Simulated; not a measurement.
Molecular dynamics, with input and output: C₂H₆AlFS (part 1 of 3)

The run: molecular dynamics of C₂H₆AlFS. Method and program: RKS LDA/def2-SVP.

It belongs to a series of runs on one base structure; here: dynamics from the highest image of the converged band. Figures and captions count atoms from 1; the log counts them from 0 in places.

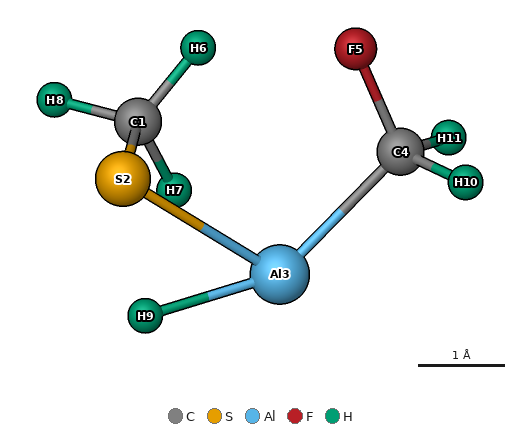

The starting structure (ball-and-stick view, seen at a tilt; atoms are numbered from 1 in the order of the input). Sticks mark near contacts. Bond lengths as drawn: Al–C 2.02 Å, Al–H 1.72 Å, Al–S 2.43 Å, C–F 1.38 Å, C–H 1.11 to 1.16 Å and C–S 1.79 Å.

**Input file**
```yaml
crystal:
  periodic: [false, false, false]
  atoms:
    - { symbol: C, position_ang: [-1.197521, -0.476972, 0.7237] }
    - { symbol: S, position_ang: [-0.310631, 0.635194, 1.807384] }
    - { symbol: Al, position_ang: [1.246857, -0.5139, 0.330056] }
    - { symbol: C, position_ang: [0.949591, 0.593761, -1.329773] }
    - { symbol: F, position_ang: [-0.16239, 1.399616, -1.240614] }
    - { symbol: H, position_ang: [-1.489687, 0.055353, -0.205008] }
    - { symbol: H, position_ang: [-0.539884, -1.391108, 0.427415] }
    - { symbol: H, position_ang: [-2.061263, -0.964398, 1.220991] }
    - { symbol: H, position_ang: [0.915594, -0.571656, 2.019993] }
    - { symbol: H, position_ang: [1.852312, 1.233917, -1.497629] }
    - { symbol: H, position_ang: [0.862224, -0.056706, -2.235816] }
basis:
  gaussian: { orbitals: def2-SVP }
hamiltonian:
  xc: lda
md:
  timestep: 0.5
  n_steps: 200
  ensemble: nve
  temperature: 100.0
  initial_velocities: maxwell_boltzmann
  seed: 9563
```

Run on 2 threads of Arm Neoverse V2, 24 GiB of memory available, shared host.

Run as:
```bash
dft run input.yaml --threads 2 --pin off --max-ram 3072MiB --backend cpu --events-out ev --progress --plain --runs-dir out
```

**What the program printed**
```
Engine: dft, aarch64-unknown-linux-gnu
Functional definition: SPW92
  exchange = slater_x
  correlation = pw_c
1210 factors; their error is unknown
mean field evaluation 1: about -22196.6498 eV, gradient 6.1e1 eV
mean field evaluation 2: about -22173.3546 eV, gradient 1.0e2 eV
mean field evaluation 4: about -22205.3811 eV, gradient 1.4e1 eV
mean field evaluation 8: about -22206.1671 eV, gradient 1.4e-1 eV
mean field evaluation 16: about -22206.1024 eV, gradient 2.5e-3 eV
mean field -22206.10240495 eV, -816.0592115452 hartree, gradient 4.9e-5 eV, S^2 0.000000; 0 other end points of the search recorded, 0 dependent functions left out
the calculation of the forces begins
reference -22206.10243904 eV, -816.0592127977 hartree; 28, 28 occupied and 80, 80 virtual orbitals, 1210 factors
md step     0: t =     0.00 fs  T =   100.0 K  F+E_penalty+E_count = -22206.10240495 eV  E_kin = 0.116334 eV  conserved = -22205.98607095 eV  (29 SCF iters)
these checks for a lower state are left out or cut short: starts, cluster_reference, orbital_swaps, neighbouring_geometries, increment
1210 factors; their error is unknown
mean field -22206.09907782 eV, -816.0590892752 hartree, gradient 2.2e-5 eV, S^2 0.000000; 0 other end points of the search recorded, 0 dependent functions left out
the calculation of the forces begins
reference -22206.09911192 eV, -816.0590905285 hartree; 28, 28 occupied and 80, 80 virtual orbitals, 1210 factors
md step     1: t =     0.50 fs  T =    97.2 K  F+E_penalty+E_count = -22206.09907782 eV  E_kin = 0.113055 eV  conserved = -22205.98602234 eV  (31 SCF iters)
[... from here on the SCF iterations and repeated set-up lines of each step are left out, up to the last step ...]
md step     2: t =     1.00 fs  T =    89.4 K  F+E_penalty+E_count = -22206.08991263 eV  E_kin = 0.104037 eV  conserved = -22205.98587543 eV  (31 SCF iters)
md step     3: t =     1.50 fs  T =    78.7 K  F+E_penalty+E_count = -22206.07723154 eV  E_kin = 0.091559 eV  conserved = -22205.98567266 eV  (31 SCF iters)
md step     4: t =     2.00 fs  T =    67.7 K  F+E_penalty+E_count = -22206.06421439 eV  E_kin = 0.078735 eV  conserved = -22205.98547930 eV  (31 SCF iters)
md step     5: t =     2.50 fs  T =    58.9 K  F+E_penalty+E_count = -22206.05388310 eV  E_kin = 0.068523 eV  conserved = -22205.98535963 eV  (31 SCF iters)
md step     6: t =     3.00 fs  T =    54.0 K  F+E_penalty+E_count = -22206.04811143 eV  E_kin = 0.062762 eV  conserved = -22205.98534907 eV  (32 SCF iters)
md step     7: t =     3.50 fs  T =    53.0 K  F+E_penalty+E_count = -22206.04707896 eV  E_kin = 0.061640 eV  conserved = -22205.98543885 eV  (32 SCF iters)
md step     8: t =     4.00 fs  T =    54.9 K  F+E_penalty+E_count = -22206.04939888 eV  E_kin = 0.063816 eV  conserved = -22205.98558290 eV  (32 SCF iters)
md step     9: t =     4.50 fs  T =    57.7 K  F+E_penalty+E_count = -22206.05281836 eV  E_kin = 0.067097 eV  conserved = -22205.98572174 eV  (31 SCF iters)
md step    10: t =     5.00 fs  T =    59.6 K  F+E_penalty+E_count = -22206.05513547 eV  E_kin = 0.069327 eV  conserved = -22205.98580862 eV  (30 SCF iters)
md step    11: t =     5.50 fs  T =    59.4 K  F+E_penalty+E_count = -22206.05494239 eV  E_kin = 0.069120 eV  conserved = -22205.98582243 eV  (30 SCF iters)
md step    12: t =     6.00 fs  T =    56.9 K  F+E_penalty+E_count = -22206.05197301 eV  E_kin = 0.066204 eV  conserved = -22205.98576901 eV  (31 SCF iters)
md step    13: t =     6.50 fs  T =    52.7 K  F+E_penalty+E_count = -22206.04703164 eV  E_kin = 0.061359 eV  conserved = -22205.98567267 eV  (31 SCF iters)
md step    14: t =     7.00 fs  T =    48.2 K  F+E_penalty+E_count = -22206.04162199 eV  E_kin = 0.056056 eV  conserved = -22205.98556568 eV  (31 SCF iters)
md step    15: t =     7.50 fs  T =    44.7 K  F+E_penalty+E_count = -22206.03743909 eV  E_kin = 0.051960 eV  conserved = -22205.98547906 eV  (31 SCF iters)
md step    16: t =     8.00 fs  T =    43.4 K  F+E_penalty+E_count = -22206.03587333 eV  E_kin = 0.050438 eV  conserved = -22205.98543540 eV  (31 SCF iters)
md step    17: t =     8.50 fs  T =    44.9 K  F+E_penalty+E_count = -22206.03764148 eV  E_kin = 0.052196 eV  conserved = -22205.98544574 eV  (30 SCF iters)
md step    18: t =     9.00 fs  T =    49.1 K  F+E_penalty+E_count = -22206.04260811 eV  E_kin = 0.057101 eV  conserved = -22205.98550713 eV  (31 SCF iters)
md step    19: t =     9.50 fs  T =    55.2 K  F+E_penalty+E_count = -22206.04982373 eV  E_kin = 0.064218 eV  conserved = -22205.98560570 eV  (31 SCF iters)
md step    20: t =    10.00 fs  T =    61.9 K  F+E_penalty+E_count = -22206.05775487 eV  E_kin = 0.072037 eV  conserved = -22205.98571756 eV  (31 SCF iters)
md step    21: t =    10.50 fs  T =    67.8 K  F+E_penalty+E_count = -22206.06466914 eV  E_kin = 0.078856 eV  conserved = -22205.98581343 eV  (30 SCF iters)
md step    22: t =    11.00 fs  T =    71.6 K  F+E_penalty+E_count = -22206.06910684 eV  E_kin = 0.083243 eV  conserved = -22205.98586379 eV  (31 SCF iters)
md step    23: t =    11.50 fs  T =    72.6 K  F+E_penalty+E_count = -22206.07033948 eV  E_kin = 0.084490 eV  conserved = -22205.98584908 eV  (30 SCF iters)
md step    24: t =    12.00 fs  T =    71.2 K  F+E_penalty+E_count = -22206.06865848 eV  E_kin = 0.082887 eV  conserved = -22205.98577111 eV  (30 SCF iters)
md step    25: t =    12.50 fs  T =    68.5 K  F+E_penalty+E_count = -22206.06532393 eV  E_kin = 0.079665 eV  conserved = -22205.98565910 eV  (31 SCF iters)
md step    26: t =    13.00 fs  T =    65.8 K  F+E_penalty+E_count = -22206.06209679 eV  E_kin = 0.076535 eV  conserved = -22205.98556180 eV  (30 SCF iters)
md step    27: t =    13.50 fs  T =    64.4 K  F+E_penalty+E_count = -22206.06048836 eV  E_kin = 0.074964 eV  conserved = -22205.98552447 eV  (30 SCF iters)
md step    28: t =    14.00 fs  T =    64.9 K  F+E_penalty+E_count = -22206.06107085 eV  E_kin = 0.075506 eV  conserved = -22205.98556457 eV  (30 SCF iters)
md step    29: t =    14.50 fs  T =    66.7 K  F+E_penalty+E_count = -22206.06321480 eV  E_kin = 0.077553 eV  conserved = -22205.98566169 eV  (30 SCF iters)
md step    30: t =    15.00 fs  T =    68.4 K  F+E_penalty+E_count = -22206.06539950 eV  E_kin = 0.079630 eV  conserved = -22205.98576947 eV  (30 SCF iters)
md step    31: t =    15.50 fs  T =    68.8 K  F+E_penalty+E_count = -22206.06592351 eV  E_kin = 0.080084 eV  conserved = -22205.98583970 eV  (31 SCF iters)
md step    32: t =    16.00 fs  T =    66.9 K  F+E_penalty+E_count = -22206.06365430 eV  E_kin = 0.077812 eV  conserved = -22205.98584255 eV  (31 SCF iters)
md step    33: t =    16.50 fs  T =    62.5 K  F+E_penalty+E_count = -22206.05850041 eV  E_kin = 0.072725 eV  conserved = -22205.98577552 eV  (31 SCF iters)
md step    34: t =    17.00 fs  T =    56.6 K  F+E_penalty+E_count = -22206.05146864 eV  E_kin = 0.065809 eV  conserved = -22205.98565917 eV  (31 SCF iters)
md step    35: t =    17.50 fs  T =    50.6 K  F+E_penalty+E_count = -22206.04435364 eV  E_kin = 0.058826 eV  conserved = -22205.98552768 eV  (31 SCF iters)
md step    36: t =    18.00 fs  T =    46.2 K  F+E_penalty+E_count = -22206.03920378 eV  E_kin = 0.053785 eV  conserved = -22205.98541843 eV  (32 SCF iters)
md step    37: t =    18.50 fs  T =    45.0 K  F+E_penalty+E_count = -22206.03773037 eV  E_kin = 0.052368 eV  conserved = -22205.98536261 eV  (31 SCF iters)
md step    38: t =    19.00 fs  T =    47.7 K  F+E_penalty+E_count = -22206.04081174 eV  E_kin = 0.055433 eV  conserved = -22205.98537833 eV  (31 SCF iters)
md step    39: t =    19.50 fs  T =    53.9 K  F+E_penalty+E_count = -22206.04820907 eV  E_kin = 0.062744 eV  conserved = -22205.98546508 eV  (32 SCF iters)
md step    40: t =    20.00 fs  T =    62.7 K  F+E_penalty+E_count = -22206.05857119 eV  E_kin = 0.072967 eV  conserved = -22205.98560392 eV  (31 SCF iters)
md step    41: t =    20.50 fs  T =    72.2 K  F+E_penalty+E_count = -22206.06974081 eV  E_kin = 0.083981 eV  conserved = -22205.98575967 eV  (31 SCF iters)
md step    42: t =    21.00 fs  T =    80.3 K  F+E_penalty+E_count = -22206.07931405 eV  E_kin = 0.093426 eV  conserved = -22205.98588821 eV  (31 SCF iters)
md step    43: t =    21.50 fs  T =    85.4 K  F+E_penalty+E_count = -22206.08533215 eV  E_kin = 0.099384 eV  conserved = -22205.98594862 eV  (31 SCF iters)
md step    44: t =    22.00 fs  T =    86.8 K  F+E_penalty+E_count = -22206.08692027 eV  E_kin = 0.101004 eV  conserved = -22205.98591601 eV  (31 SCF iters)
md step    45: t =    22.50 fs  T =    85.0 K  F+E_penalty+E_count = -22206.08465967 eV  E_kin = 0.098865 eV  conserved = -22205.98579439 eV  (31 SCF iters)
md step    46: t =    23.00 fs  T =    81.6 K  F+E_penalty+E_count = -22206.08050282 eV  E_kin = 0.094881 eV  conserved = -22205.98562193 eV  (31 SCF iters)
md step    47: t =    23.50 fs  T =    78.8 K  F+E_penalty+E_count = -22206.07716580 eV  E_kin = 0.091704 eV  conserved = -22205.98546200 eV  (31 SCF iters)
md step    48: t =    24.00 fs  T =    78.9 K  F+E_penalty+E_count = -22206.07714745 eV  E_kin = 0.091769 eV  conserved = -22205.98537849 eV  (31 SCF iters)
md step    49: t =    24.50 fs  T =    82.8 K  F+E_penalty+E_count = -22206.08174642 eV  E_kin = 0.096339 eV  conserved = -22205.98540705 eV  (30 SCF iters)
md step    50: t =    25.00 fs  T =    90.2 K  F+E_penalty+E_count = -22206.09051517 eV  E_kin = 0.104978 eV  conserved = -22205.98553723 eV  (31 SCF iters)
md step    51: t =    25.50 fs  T =    99.5 K  F+E_penalty+E_count = -22206.10141600 eV  E_kin = 0.115698 eV  conserved = -22205.98571803 eV  (30 SCF iters)
md step    52: t =    26.00 fs  T =   108.1 K  F+E_penalty+E_count = -22206.11159847 eV  E_kin = 0.125716 eV  conserved = -22205.98588277 eV  (31 SCF iters)
md step    53: t =    26.50 fs  T =   113.9 K  F+E_penalty+E_count = -22206.11842785 eV  E_kin = 0.132450 eV  conserved = -22205.98597762 eV  (30 SCF iters)
md step    54: t =    27.00 fs  T =   115.5 K  F+E_penalty+E_count = -22206.12033477 eV  E_kin = 0.134357 eV  conserved = -22205.98597822 eV  (30 SCF iters)
md step    55: t =    27.50 fs  T =   112.9 K  F+E_penalty+E_count = -22206.11721880 eV  E_kin = 0.131328 eV  conserved = -22205.98589128 eV  (30 SCF iters)
md step    56: t =    28.00 fs  T =   107.1 K  F+E_penalty+E_count = -22206.11036610 eV  E_kin = 0.124620 eV  conserved = -22205.98574635 eV  (30 SCF iters)
md step    57: t =    28.50 fs  T =   100.1 K  F+E_penalty+E_count = -22206.10200346 eV  E_kin = 0.116420 eV  conserved = -22205.98558314 eV  (30 SCF iters)
md step    58: t =    29.00 fs  T =    93.9 K  F+E_penalty+E_count = -22206.09467469 eV  E_kin = 0.109234 eV  conserved = -22205.98544111 eV  (30 SCF iters)
md step    59: t =    29.50 fs  T =    90.5 K  F+E_penalty+E_count = -22206.09061140 eV  E_kin = 0.105260 eV  conserved = -22205.98535141 eV  (30 SCF iters)
md step    60: t =    30.00 fs  T =    91.0 K  F+E_penalty+E_count = -22206.09123060 eV  E_kin = 0.105899 eV  conserved = -22205.98533209 eV  (30 SCF iters)
md step    61: t =    30.50 fs  T =    95.8 K  F+E_penalty+E_count = -22206.09684229 eV  E_kin = 0.111457 eV  conserved = -22205.98538566 eV  (31 SCF iters)
md step    62: t =    31.00 fs  T =   104.1 K  F+E_penalty+E_count = -22206.10660611 eV  E_kin = 0.121106 eV  conserved = -22205.98549980 eV  (30 SCF iters)
md step    63: t =    31.50 fs  T =   114.4 K  F+E_penalty+E_count = -22206.11873592 eV  E_kin = 0.133088 eV  conserved = -22205.98564816 eV  (30 SCF iters)
md step    64: t =    32.00 fs  T =   124.8 K  F+E_penalty+E_count = -22206.13092575 eV  E_kin = 0.145131 eV  conserved = -22205.98579436 eV  (30 SCF iters)
md step    65: t =    32.50 fs  T =   133.3 K  F+E_penalty+E_count = -22206.14093196 eV  E_kin = 0.155034 eV  conserved = -22205.98589840 eV  (30 SCF iters)
md step    66: t =    33.00 fs  T =   138.6 K  F+E_penalty+E_count = -22206.14720172 eV  E_kin = 0.161275 eV  conserved = -22205.98592717 eV  (30 SCF iters)
md step    67: t =    33.50 fs  T =   140.6 K  F+E_penalty+E_count = -22206.14937954 eV  E_kin = 0.163512 eV  conserved = -22205.98586716 eV  (30 SCF iters)
md step    68: t =    34.00 fs  T =   139.9 K  F+E_penalty+E_count = -22206.14849568 eV  E_kin = 0.162761 eV  conserved = -22205.98573452 eV  (30 SCF iters)
md step    69: t =    34.50 fs  T =   138.5 K  F+E_penalty+E_count = -22206.14669324 eV  E_kin = 0.161119 eV  conserved = -22205.98557425 eV  (30 SCF iters)
md step    70: t =    35.00 fs  T =   138.5 K  F+E_penalty+E_count = -22206.14651765 eV  E_kin = 0.161073 eV  conserved = -22205.98544494 eV  (30 SCF iters)
md step    71: t =    35.50 fs  T =   141.5 K  F+E_penalty+E_count = -22206.15000975 eV  E_kin = 0.164616 eV  conserved = -22205.98539412 eV  (31 SCF iters)
md step    72: t =    36.00 fs  T =   148.3 K  F+E_penalty+E_count = -22206.15797510 eV  E_kin = 0.172537 eV  conserved = -22205.98543796 eV  (30 SCF iters)
md step    73: t =    36.50 fs  T =   158.3 K  F+E_penalty+E_count = -22206.16973504 eV  E_kin = 0.184179 eV  conserved = -22205.98555645 eV  (30 SCF iters)
md step    74: t =    37.00 fs  T =   170.0 K  F+E_penalty+E_count = -22206.18343261 eV  E_kin = 0.197727 eV  conserved = -22205.98570521 eV  (31 SCF iters)
md step    75: t =    37.50 fs  T =   181.3 K  F+E_penalty+E_count = -22206.19671934 eV  E_kin = 0.210884 eV  conserved = -22205.98583490 eV  (30 SCF iters)
md step    76: t =    38.00 fs  T =   190.5 K  F+E_penalty+E_count = -22206.20752473 eV  E_kin = 0.221616 eV  conserved = -22205.98590899 eV  (31 SCF iters)
md step    77: t =    38.50 fs  T =   196.6 K  F+E_penalty+E_count = -22206.21463399 eV  E_kin = 0.228720 eV  conserved = -22205.98591350 eV  (31 SCF iters)
md step    78: t =    39.00 fs  T =   199.5 K  F+E_penalty+E_count = -22206.21791809 eV  E_kin = 0.232061 eV  conserved = -22205.98585734 eV  (31 SCF iters)
md step    79: t =    39.50 fs  T =   199.8 K  F+E_penalty+E_count = -22206.21820738 eV  E_kin = 0.232442 eV  conserved = -22205.98576489 eV  (31 SCF iters)
md step    80: t =    40.00 fs  T =   198.8 K  F+E_penalty+E_count = -22206.21691844 eV  E_kin = 0.231253 eV  conserved = -22205.98566555 eV  (31 SCF iters)
md step    81: t =    40.50 fs  T =   197.7 K  F+E_penalty+E_count = -22206.21559630 eV  E_kin = 0.230012 eV  conserved = -22205.98558424 eV  (31 SCF iters)
md step    82: t =    41.00 fs  T =   197.7 K  F+E_penalty+E_count = -22206.21551806 eV  E_kin = 0.229981 eV  conserved = -22205.98553666 eV  (31 SCF iters)
md step    83: t =    41.50 fs  T =   199.4 K  F+E_penalty+E_count = -22206.21744002 eV  E_kin = 0.231912 eV  conserved = -22205.98552807 eV  (31 SCF iters)
md step    84: t =    42.00 fs  T =   202.8 K  F+E_penalty+E_count = -22206.22151084 eV  E_kin = 0.235956 eV  conserved = -22205.98555434 eV  (31 SCF iters)
md step    85: t =    42.50 fs  T =   207.8 K  F+E_penalty+E_count = -22206.22733774 eV  E_kin = 0.241734 eV  conserved = -22205.98560341 eV  (31 SCF iters)
md step    86: t =    43.00 fs  T =   213.6 K  F+E_penalty+E_count = -22206.23418046 eV  E_kin = 0.248523 eV  conserved = -22205.98565747 eV  (30 SCF iters)
md step    87: t =    43.50 fs  T =   219.7 K  F+E_penalty+E_count = -22206.24123254 eV  E_kin = 0.255535 eV  conserved = -22205.98569751 eV  (31 SCF iters)
md step    88: t =    44.00 fs  T =   225.4 K  F+E_penalty+E_count = -22206.24791515 eV  E_kin = 0.262205 eV  conserved = -22205.98571042 eV  (30 SCF iters)
```

Cost: the LDA/def2-SVP dynamics run behind this (11 atoms in its input) took 3.5 min (wall time) on 2 threads of Arm Neoverse V2. The machine was shared, so the time is rough. The program was a development build.
